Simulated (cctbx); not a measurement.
# Structure factors of KTaO₃: free atoms against the crystal

KTaO₃ (space group Pm3̄m, No. 221); a = 4.030 Å. Static structure factors of the conventional cell, from a PBE density from GPAW (a 550 eV cutoff and 5 × 5 × 5 k-points), are set against those of free spherical atoms at the same places. The geometry is the one relaxed with PBE. The right panel gives the relative changes of the structure factors for X-rays and for electrons, without the weakest reflections.

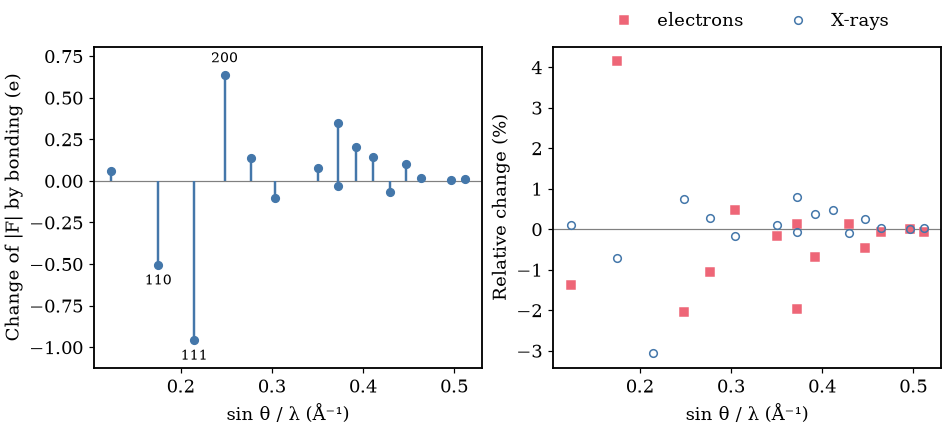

Among the reflections shown the largest change is on 111: |F| goes from 31.23 to 30.27 e, a change of −3.1 %. Past 0.35 Å⁻¹ no reflection shown changes by more than 0.35 e. Bonding rearranges the outer electrons, which are spread out and therefore scatter to small angles alone. Electrons feel the nuclei and the electrons together, and at low angles the two nearly cancel, so the same change of density weighs more: for electrons the structure factor of 110 changes by 4.1 %, for X-rays by −0.7 %.

Values given without a source come from calculations.

Wall times in the study that this comes from, which may hold more runs than are used here (KTaO3), on shared hosts:

| program | run | level | atoms | k-mesh | cutoff | hardware | wall time |
| --- | --- | --- | --- | --- | --- | --- | --- |
| GPAW | SCF and density | PBE | 5 | 5×5×5 | 550 eV | 4 MPI ranks of Arm Neoverse V2 | 7.9 s |
| cctbx | structure factors | – | – | – | – | 1 thread of Arm Neoverse V2 | 0.26 s |

Each time is that of one step. Some steps read the files of earlier runs, which need not all be listed here.
